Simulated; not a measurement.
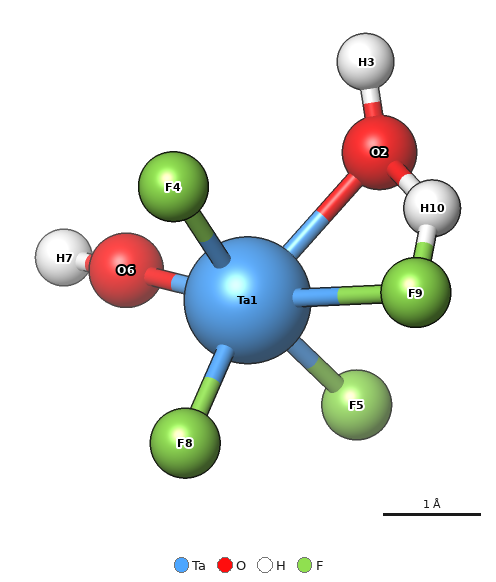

Figure 1. The input geometry (ball-and-stick view, seen at a tilt; atoms are numbered from 1 in the order of the input). Sticks mark near contacts. Bond lengths as drawn: F–H 1.09 Å, F–Ta 1.86 to 2.17 Å, H–O 0.94 to 1.26 Å and O–Ta 1.83 to 2.07 Å.

**Run report: TaH₃O₂F₄, molecular dynamics (part 1 of 2)**

System: TaH₃O₂F₄.
Method: RHF/def2-SVP.

It belongs to a series of runs on one base structure; here: dynamics from the highest image of the converged band. Figures and captions count atoms from 1; the log counts them from 0 in places.

What the program printed:
```
Engine: dft, x86_64-unknown-linux-gnu
Functional definition: HF
  exchange = exact_x
  correlation = 0
1342 factors; integrals over basis functions are off by at most 4.3e-4 eV
mean field evaluation 1: about -16467.3989 eV, gradient 6.9e1 eV
mean field evaluation 2: about -16467.5662 eV, gradient 6.9e1 eV
mean field evaluation 4: about -16475.6778 eV, gradient 3.8e0 eV
mean field evaluation 8: about -16475.7480 eV, gradient 2.7e-1 eV
mean field -16475.74839366 eV, -605.4725858036 hartree, gradient 7.4e-6 eV, S^2 0.000000; 0 other end points of the search recorded, 0 dependent functions left out
the calculation of the forces begins
reference -16475.74839366 eV, -605.4725858036 hartree; 34, 34 occupied and 97, 97 virtual orbitals, 1342 factors
md step     0: t =     0.00 fs  T =   300.0 K  F+E_penalty+E_count = -16475.74839366 eV  E_kin = 0.310224 eV  conserved = -16475.43816966 eV  (43 SCF iters)
these checks for a lower state are left out or cut short: starts, cluster_reference, orbital_swaps, neighbouring_geometries, increment
1342 factors; integrals over basis functions are off by at most 3.8e-4 eV
mean field evaluation 16: about -16475.3978 eV, gradient 4.6e0 eV
mean field -16475.73825660 eV, -605.4722132737 hartree, gradient 1.7e-5 eV, S^2 0.000000; 0 other end points of the search recorded, 0 dependent functions left out
the calculation of the forces begins
reference -16475.73825660 eV, -605.4722132737 hartree; 34, 34 occupied and 97, 97 virtual orbitals, 1342 factors
md step     1: t =     0.50 fs  T =   290.4 K  F+E_penalty+E_count = -16475.73825660 eV  E_kin = 0.300314 eV  conserved = -16475.43794235 eV  (40 SCF iters)
[... from here on the SCF iterations and repeated set-up lines of each step are left out, up to the last step ...]
md step     2: t =     1.00 fs  T =   266.1 K  F+E_penalty+E_count = -16475.71230327 eV  E_kin = 0.275159 eV  conserved = -16475.43714384 eV  (40 SCF iters)
md step     3: t =     1.50 fs  T =   238.6 K  F+E_penalty+E_count = -16475.68298229 eV  E_kin = 0.246703 eV  conserved = -16475.43627959 eV  (40 SCF iters)
md step     4: t =     2.00 fs  T =   219.9 K  F+E_penalty+E_count = -16475.66340099 eV  E_kin = 0.227387 eV  conserved = -16475.43601386 eV  (40 SCF iters)
md step     5: t =     2.50 fs  T =   213.8 K  F+E_penalty+E_count = -16475.65761821 eV  E_kin = 0.221121 eV  conserved = -16475.43649674 eV  (40 SCF iters)
md step     6: t =     3.00 fs  T =   214.0 K  F+E_penalty+E_count = -16475.65846691 eV  E_kin = 0.221259 eV  conserved = -16475.43720743 eV  (40 SCF iters)
md step     7: t =     3.50 fs  T =   210.4 K  F+E_penalty+E_count = -16475.65505827 eV  E_kin = 0.217519 eV  conserved = -16475.43753917 eV  (40 SCF iters)
md step     8: t =     4.00 fs  T =   197.8 K  F+E_penalty+E_count = -16475.64185907 eV  E_kin = 0.204538 eV  conserved = -16475.43732130 eV  (40 SCF iters)
md step     9: t =     4.50 fs  T =   178.8 K  F+E_penalty+E_count = -16475.62167086 eV  E_kin = 0.184890 eV  conserved = -16475.43678100 eV  (40 SCF iters)
md step    10: t =     5.00 fs  T =   160.8 K  F+E_penalty+E_count = -16475.60250603 eV  E_kin = 0.166255 eV  conserved = -16475.43625147 eV  (40 SCF iters)
md step    11: t =     5.50 fs  T =   151.4 K  F+E_penalty+E_count = -16475.59249392 eV  E_kin = 0.156519 eV  conserved = -16475.43597472 eV  (40 SCF iters)
md step    12: t =     6.00 fs  T =   154.6 K  F+E_penalty+E_count = -16475.59595261 eV  E_kin = 0.159896 eV  conserved = -16475.43605677 eV  (40 SCF iters)
md step    13: t =     6.50 fs  T =   169.3 K  F+E_penalty+E_count = -16475.61157992 eV  E_kin = 0.175098 eV  conserved = -16475.43648204 eV  (40 SCF iters)
md step    14: t =     7.00 fs  T =   189.1 K  F+E_penalty+E_count = -16475.63270170 eV  E_kin = 0.195585 eV  conserved = -16475.43711699 eV  (40 SCF iters)
md step    15: t =     7.50 fs  T =   204.8 K  F+E_penalty+E_count = -16475.64951358 eV  E_kin = 0.211810 eV  conserved = -16475.43770312 eV  (40 SCF iters)
md step    16: t =     8.00 fs  T =   208.3 K  F+E_penalty+E_count = -16475.65327286 eV  E_kin = 0.215369 eV  conserved = -16475.43790352 eV  (40 SCF iters)
md step    17: t =     8.50 fs  T =   197.2 K  F+E_penalty+E_count = -16475.64146019 eV  E_kin = 0.203966 eV  conserved = -16475.43749421 eV  (40 SCF iters)
md step    18: t =     9.00 fs  T =   178.1 K  F+E_penalty+E_count = -16475.62084861 eV  E_kin = 0.184197 eV  conserved = -16475.43665206 eV  (40 SCF iters)
md step    19: t =     9.50 fs  T =   162.9 K  F+E_penalty+E_count = -16475.60442464 eV  E_kin = 0.168432 eV  conserved = -16475.43599237 eV  (40 SCF iters)
md step    20: t =    10.00 fs  T =   160.6 K  F+E_penalty+E_count = -16475.60214573 eV  E_kin = 0.166087 eV  conserved = -16475.43605839 eV  (40 SCF iters)
md step    21: t =    10.50 fs  T =   170.5 K  F+E_penalty+E_count = -16475.61307109 eV  E_kin = 0.176335 eV  conserved = -16475.43673583 eV  (68 SCF iters)
md step    22: t =    11.00 fs  T =   183.3 K  F+E_penalty+E_count = -16475.62698543 eV  E_kin = 0.189590 eV  conserved = -16475.43739581 eV  (40 SCF iters)
md step    23: t =    11.50 fs  T =   189.5 K  F+E_penalty+E_count = -16475.63355666 eV  E_kin = 0.195997 eV  conserved = -16475.43755958 eV  (40 SCF iters)
md step    24: t =    12.00 fs  T =   186.1 K  F+E_penalty+E_count = -16475.62969012 eV  E_kin = 0.192458 eV  conserved = -16475.43723233 eV  (40 SCF iters)
md step    25: t =    12.50 fs  T =   177.1 K  F+E_penalty+E_count = -16475.61989363 eV  E_kin = 0.183169 eV  conserved = -16475.43672501 eV  (40 SCF iters)
md step    26: t =    13.00 fs  T =   169.7 K  F+E_penalty+E_count = -16475.61179677 eV  E_kin = 0.175435 eV  conserved = -16475.43636191 eV  (40 SCF iters)
md step    27: t =    13.50 fs  T =   169.0 K  F+E_penalty+E_count = -16475.61112297 eV  E_kin = 0.174793 eV  conserved = -16475.43632969 eV  (41 SCF iters)
md step    28: t =    14.00 fs  T =   176.0 K  F+E_penalty+E_count = -16475.61864818 eV  E_kin = 0.182001 eV  conserved = -16475.43664695 eV  (40 SCF iters)
md step    29: t =    14.50 fs  T =   186.3 K  F+E_penalty+E_count = -16475.62982447 eV  E_kin = 0.192649 eV  conserved = -16475.43717541 eV  (40 SCF iters)
md step    30: t =    15.00 fs  T =   192.7 K  F+E_penalty+E_count = -16475.63694603 eV  E_kin = 0.199295 eV  conserved = -16475.43765102 eV  (40 SCF iters)
md step    31: t =    15.50 fs  T =   189.1 K  F+E_penalty+E_count = -16475.63328918 eV  E_kin = 0.195522 eV  conserved = -16475.43776736 eV  (40 SCF iters)
md step    32: t =    16.00 fs  T =   174.5 K  F+E_penalty+E_count = -16475.61779544 eV  E_kin = 0.180453 eV  conserved = -16475.43734212 eV  (40 SCF iters)
md step    33: t =    16.50 fs  T =   155.8 K  F+E_penalty+E_count = -16475.59765818 eV  E_kin = 0.161141 eV  conserved = -16475.43651741 eV  (40 SCF iters)
md step    34: t =    17.00 fs  T =   145.1 K  F+E_penalty+E_count = -16475.58584373 eV  E_kin = 0.150026 eV  conserved = -16475.43581770 eV  (40 SCF iters)
md step    35: t =    17.50 fs  T =   152.0 K  F+E_penalty+E_count = -16475.59300906 eV  E_kin = 0.157174 eV  conserved = -16475.43583523 eV  (40 SCF iters)
md step    36: t =    18.00 fs  T =   176.1 K  F+E_penalty+E_count = -16475.61876257 eV  E_kin = 0.182104 eV  conserved = -16475.43665823 eV  (40 SCF iters)
md step    37: t =    18.50 fs  T =   205.8 K  F+E_penalty+E_count = -16475.65048174 eV  E_kin = 0.212786 eV  conserved = -16475.43769599 eV  (40 SCF iters)
md step    38: t =    19.00 fs  T =   226.1 K  F+E_penalty+E_count = -16475.67201342 eV  E_kin = 0.233789 eV  conserved = -16475.43822438 eV  (40 SCF iters)
md step    39: t =    19.50 fs  T =   228.8 K  F+E_penalty+E_count = -16475.67455410 eV  E_kin = 0.236566 eV  conserved = -16475.43798851 eV  (40 SCF iters)
md step    40: t =    20.00 fs  T =   216.3 K  F+E_penalty+E_count = -16475.66092904 eV  E_kin = 0.223690 eV  conserved = -16475.43723920 eV  (40 SCF iters)
md step    41: t =    20.50 fs  T =   199.0 K  F+E_penalty+E_count = -16475.64220935 eV  E_kin = 0.205803 eV  conserved = -16475.43640610 eV  (40 SCF iters)
md step    42: t =    21.00 fs  T =   188.9 K  F+E_penalty+E_count = -16475.63118359 eV  E_kin = 0.195348 eV  conserved = -16475.43583556 eV  (40 SCF iters)
md step    43: t =    21.50 fs  T =   194.4 K  F+E_penalty+E_count = -16475.63677418 eV  E_kin = 0.201062 eV  conserved = -16475.43571244 eV  (40 SCF iters)
md step    44: t =    22.00 fs  T =   217.4 K  F+E_penalty+E_count = -16475.66091878 eV  E_kin = 0.224846 eV  conserved = -16475.43607235 eV  (40 SCF iters)
md step    45: t =    22.50 fs  T =   252.5 K  F+E_penalty+E_count = -16475.69794817 eV  E_kin = 0.261137 eV  conserved = -16475.43681160 eV  (40 SCF iters)
md step    46: t =    23.00 fs  T =   288.8 K  F+E_penalty+E_count = -16475.73635958 eV  E_kin = 0.298689 eV  conserved = -16475.43767076 eV  (40 SCF iters)
md step    47: t =    23.50 fs  T =   314.2 K  F+E_penalty+E_count = -16475.76310662 eV  E_kin = 0.324859 eV  conserved = -16475.43824777 eV  (40 SCF iters)
md step    48: t =    24.00 fs  T =   320.8 K  F+E_penalty+E_count = -16475.76992124 eV  E_kin = 0.331771 eV  conserved = -16475.43815016 eV  (40 SCF iters)
md step    49: t =    24.50 fs  T =   311.1 K  F+E_penalty+E_count = -16475.75906287 eV  E_kin = 0.321740 eV  conserved = -16475.43732255 eV  (40 SCF iters)
md step    50: t =    25.00 fs  T =   297.2 K  F+E_penalty+E_count = -16475.74364292 eV  E_kin = 0.307363 eV  conserved = -16475.43628028 eV  (40 SCF iters)
md step    51: t =    25.50 fs  T =   293.8 K  F+E_penalty+E_count = -16475.73960210 eV  E_kin = 0.303802 eV  conserved = -16475.43579998 eV  (40 SCF iters)
md step    52: t =    26.00 fs  T =   307.6 K  F+E_penalty+E_count = -16475.75424067 eV  E_kin = 0.318036 eV  conserved = -16475.43620448 eV  (40 SCF iters)
md step    53: t =    26.50 fs  T =   333.0 K  F+E_penalty+E_count = -16475.78147435 eV  E_kin = 0.344384 eV  conserved = -16475.43709017 eV  (40 SCF iters)
md step    54: t =    27.00 fs  T =   357.7 K  F+E_penalty+E_count = -16475.80767257 eV  E_kin = 0.369875 eV  conserved = -16475.43779755 eV  (40 SCF iters)
md step    55: t =    27.50 fs  T =   371.0 K  F+E_penalty+E_count = -16475.82155113 eV  E_kin = 0.383595 eV  conserved = -16475.43795642 eV  (68 SCF iters)
md step    56: t =    28.00 fs  T =   369.9 K  F+E_penalty+E_count = -16475.82006906 eV  E_kin = 0.382459 eV  conserved = -16475.43761014 eV  (40 SCF iters)
md step    57: t =    28.50 fs  T =   358.8 K  F+E_penalty+E_count = -16475.80808239 eV  E_kin = 0.371045 eV  conserved = -16475.43703745 eV  (40 SCF iters)
md step    58: t =    29.00 fs  T =   345.9 K  F+E_penalty+E_count = -16475.79417932 eV  E_kin = 0.357637 eV  conserved = -16475.43654246 eV  (40 SCF iters)
md step    59: t =    29.50 fs  T =   338.1 K  F+E_penalty+E_count = -16475.78592151 eV  E_kin = 0.349590 eV  conserved = -16475.43633181 eV  (40 SCF iters)
md step    60: t =    30.00 fs  T =   338.5 K  F+E_penalty+E_count = -16475.78653360 eV  E_kin = 0.350063 eV  conserved = -16475.43647074 eV  (40 SCF iters)
md step    61: t =    30.50 fs  T =   345.2 K  F+E_penalty+E_count = -16475.79387406 eV  E_kin = 0.357005 eV  conserved = -16475.43686954 eV  (40 SCF iters)
md step    62: t =    31.00 fs  T =   352.6 K  F+E_penalty+E_count = -16475.80193677 eV  E_kin = 0.364650 eV  conserved = -16475.43728655 eV  (40 SCF iters)
md step    63: t =    31.50 fs  T =   355.2 K  F+E_penalty+E_count = -16475.80470068 eV  E_kin = 0.367296 eV  conserved = -16475.43740466 eV  (40 SCF iters)
md step    64: t =    32.00 fs  T =   351.9 K  F+E_penalty+E_count = -16475.80091519 eV  E_kin = 0.363860 eV  conserved = -16475.43705477 eV  (40 SCF iters)
md step    65: t =    32.50 fs  T =   348.0 K  F+E_penalty+E_count = -16475.79632545 eV  E_kin = 0.359833 eV  conserved = -16475.43649278 eV  (40 SCF iters)
md step    66: t =    33.00 fs  T =   351.2 K  F+E_penalty+E_count = -16475.79954371 eV  E_kin = 0.363210 eV  conserved = -16475.43633379 eV  (40 SCF iters)
md step    67: t =    33.50 fs  T =   363.7 K  F+E_penalty+E_count = -16475.81306954 eV  E_kin = 0.376146 eV  conserved = -16475.43692373 eV  (40 SCF iters)
md step    68: t =    34.00 fs  T =   377.8 K  F+E_penalty+E_count = -16475.82853407 eV  E_kin = 0.390723 eV  conserved = -16475.43781128 eV  (40 SCF iters)
md step    69: t =    34.50 fs  T =   382.1 K  F+E_penalty+E_count = -16475.83328999 eV  E_kin = 0.395146 eV  conserved = -16475.43814382 eV  (40 SCF iters)
md step    70: t =    35.00 fs  T =   372.4 K  F+E_penalty+E_count = -16475.82264160 eV  E_kin = 0.385060 eV  conserved = -16475.43758110 eV  (40 SCF iters)
md step    71: t =    35.50 fs  T =   356.0 K  F+E_penalty+E_count = -16475.80480231 eV  E_kin = 0.368165 eV  conserved = -16475.43663761 eV  (40 SCF iters)
md step    72: t =    36.00 fs  T =   345.7 K  F+E_penalty+E_count = -16475.79360545 eV  E_kin = 0.357492 eV  conserved = -16475.43611332 eV  (40 SCF iters)
md step    73: t =    36.50 fs  T =   348.8 K  F+E_penalty+E_count = -16475.79695270 eV  E_kin = 0.360647 eV  conserved = -16475.43630524 eV  (40 SCF iters)
md step    74: t =    37.00 fs  T =   362.9 K  F+E_penalty+E_count = -16475.81219743 eV  E_kin = 0.375310 eV  conserved = -16475.43688776 eV  (40 SCF iters)
md step    75: t =    37.50 fs  T =   380.1 K  F+E_penalty+E_count = -16475.83049415 eV  E_kin = 0.393069 eV  conserved = -16475.43742546 eV  (40 SCF iters)
md step    76: t =    38.00 fs  T =   392.1 K  F+E_penalty+E_count = -16475.84323707 eV  E_kin = 0.405493 eV  conserved = -16475.43774391 eV  (40 SCF iters)
md step    77: t =    38.50 fs  T =   393.9 K  F+E_penalty+E_count = -16475.84514607 eV  E_kin = 0.407304 eV  conserved = -16475.43784244 eV  (40 SCF iters)
md step    78: t =    39.00 fs  T =   384.0 K  F+E_penalty+E_count = -16475.83477934 eV  E_kin = 0.397106 eV  conserved = -16475.43767291 eV  (40 SCF iters)
md step    79: t =    39.50 fs  T =   365.8 K  F+E_penalty+E_count = -16475.81537561 eV  E_kin = 0.378245 eV  conserved = -16475.43713019 eV  (40 SCF iters)
md step    80: t =    40.00 fs  T =   347.9 K  F+E_penalty+E_count = -16475.79603772 eV  E_kin = 0.359727 eV  conserved = -16475.43631121 eV  (40 SCF iters)
md step    81: t =    40.50 fs  T =   342.2 K  F+E_penalty+E_count = -16475.78961283 eV  E_kin = 0.353876 eV  conserved = -16475.43573668 eV  (40 SCF iters)
md step    82: t =    41.00 fs  T =   356.4 K  F+E_penalty+E_count = -16475.80460917 eV  E_kin = 0.368560 eV  conserved = -16475.43604882 eV  (40 SCF iters)
md step    83: t =    41.50 fs  T =   385.6 K  F+E_penalty+E_count = -16475.83599868 eV  E_kin = 0.398726 eV  conserved = -16475.43727274 eV  (40 SCF iters)
md step    84: t =    42.00 fs  T =   412.7 K  F+E_penalty+E_count = -16475.86529524 eV  E_kin = 0.426734 eV  conserved = -16475.43856153 eV  (40 SCF iters)
md step    85: t =    42.50 fs  T =   420.0 K  F+E_penalty+E_count = -16475.87320804 eV  E_kin = 0.434333 eV  conserved = -16475.43887493 eV  (40 SCF iters)
md step    86: t =    43.00 fs  T =   403.4 K  F+E_penalty+E_count = -16475.85501114 eV  E_kin = 0.417111 eV  conserved = -16475.43790040 eV  (39 SCF iters)
md step    87: t =    43.50 fs  T =   375.9 K  F+E_penalty+E_count = -16475.82506521 eV  E_kin = 0.388668 eV  conserved = -16475.43639675 eV  (40 SCF iters)
md step    88: t =    44.00 fs  T =   357.8 K  F+E_penalty+E_count = -16475.80556802 eV  E_kin = 0.369986 eV  conserved = -16475.43558232 eV  (39 SCF iters)
md step    89: t =    44.50 fs  T =   360.6 K  F+E_penalty+E_count = -16475.80880866 eV  E_kin = 0.372841 eV  conserved = -16475.43596813 eV  (40 SCF iters)
md step    90: t =    45.00 fs  T =   379.6 K  F+E_penalty+E_count = -16475.82948125 eV  E_kin = 0.392495 eV  conserved = -16475.43698614 eV  (68 SCF iters)
md step    91: t =    45.50 fs  T =   400.9 K  F+E_penalty+E_count = -16475.85239461 eV  E_kin = 0.414573 eV  conserved = -16475.43782119 eV  (40 SCF iters)
md step    92: t =    46.00 fs  T =   412.3 K  F+E_penalty+E_count = -16475.86445438 eV  E_kin = 0.426307 eV  conserved = -16475.43814766 eV  (40 SCF iters)
md step    93: t =    46.50 fs  T =   408.3 K  F+E_penalty+E_count = -16475.86025950 eV  E_kin = 0.422234 eV  conserved = -16475.43802584 eV  (39 SCF iters)
md step    94: t =    47.00 fs  T =   391.0 K  F+E_penalty+E_count = -16475.84188652 eV  E_kin = 0.404357 eV  conserved = -16475.43752989 eV  (40 SCF iters)
md step    95: t =    47.50 fs  T =   368.5 K  F+E_penalty+E_count = -16475.81773365 eV  E_kin = 0.381018 eV  conserved = -16475.43671519 eV  (39 SCF iters)
md step    96: t =    48.00 fs  T =   353.1 K  F+E_penalty+E_count = -16475.80100091 eV  E_kin = 0.365109 eV  conserved = -16475.43589214 eV  (40 SCF iters)
md step    97: t =    48.50 fs  T =   356.5 K  F+E_penalty+E_count = -16475.80432812 eV  E_kin = 0.368632 eV  conserved = -16475.43569566 eV  (40 SCF iters)
md step    98: t =    49.00 fs  T =   380.8 K  F+E_penalty+E_count = -16475.83028521 eV  E_kin = 0.393734 eV  conserved = -16475.43655100 eV  (39 SCF iters)
md step    99: t =    49.50 fs  T =   413.5 K  F+E_penalty+E_count = -16475.86560558 eV  E_kin = 0.427576 eV  conserved = -16475.43802990 eV  (40 SCF iters)
md step   100: t =    50.00 fs  T =   434.1 K  F+E_penalty+E_count = -16475.88795543 eV  E_kin = 0.448931 eV  conserved = -16475.43902403 eV  (40 SCF iters)
md step   101: t =    50.50 fs  T =   429.1 K  F+E_penalty+E_count = -16475.88244094 eV  E_kin = 0.443759 eV  conserved = -16475.43868178 eV  (40 SCF iters)
md step   102: t =    51.00 fs  T =   403.2 K  F+E_penalty+E_count = -16475.85412310 eV  E_kin = 0.416905 eV  conserved = -16475.43721839 eV  (40 SCF iters)
md step   103: t =    51.50 fs  T =   376.0 K  F+E_penalty+E_count = -16475.82463150 eV  E_kin = 0.388784 eV  conserved = -16475.43584796 eV  (40 SCF iters)
```

Timing: the run behind this (10 atoms in its input) took 7.5 min of wall time on 2 threads of Intel Xeon Platinum 8259CL (Skylake/Cascade Lake), with a peak memory of 0.35 GiB. The command was `dft run input.yaml --threads 2 --pin off --max-ram 3072MiB --backend cpu --events-out ev --progress --plain --runs-dir out`. The host was shared, and the program was a development build.
